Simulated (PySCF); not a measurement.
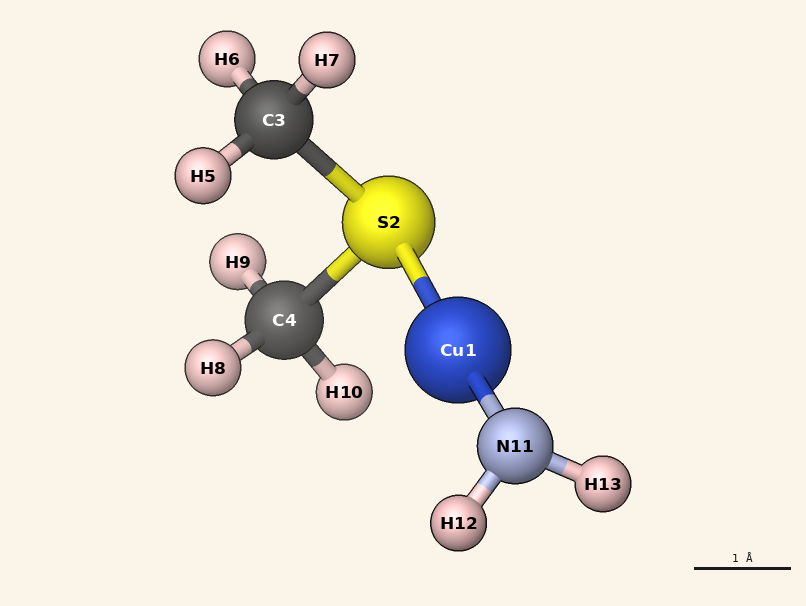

Orthographic view with a scale bar. The species is neutral and a spin singlet. Computed geometry: PBE0-D3(BJ)/def2-SVP optimisation. No frequency run is at hand to confirm it as a minimum.

Give an XYZ file in the frame of the picture: x to the right, y up, z towards the viewer, origin at the mean of the atomic positions.

```xyz
13
C2H8CuNS
Cu   1.15  -0.62   0.84
S    0.42   0.72  -0.74
C   -0.79   1.80   0.07
C   -0.68  -0.31  -1.74
H   -1.53   1.21   0.62
H   -1.28   2.44  -0.68
H   -0.23   2.43   0.78
H   -1.43  -0.81  -1.11
H   -1.17   0.31  -2.51
H   -0.05  -1.06  -2.22
N    1.75  -1.63   2.23
H    1.15  -2.44   2.41
H    2.67  -2.03   2.05
```

Cost: the PBE0-D3(BJ)/def2-SVP geometry optimisation behind this (13 atoms in its input) needed 2 min on one thread of Arm Neoverse V2, with a peak memory of 0.5 GiB. The host was shared, so the time is rough.
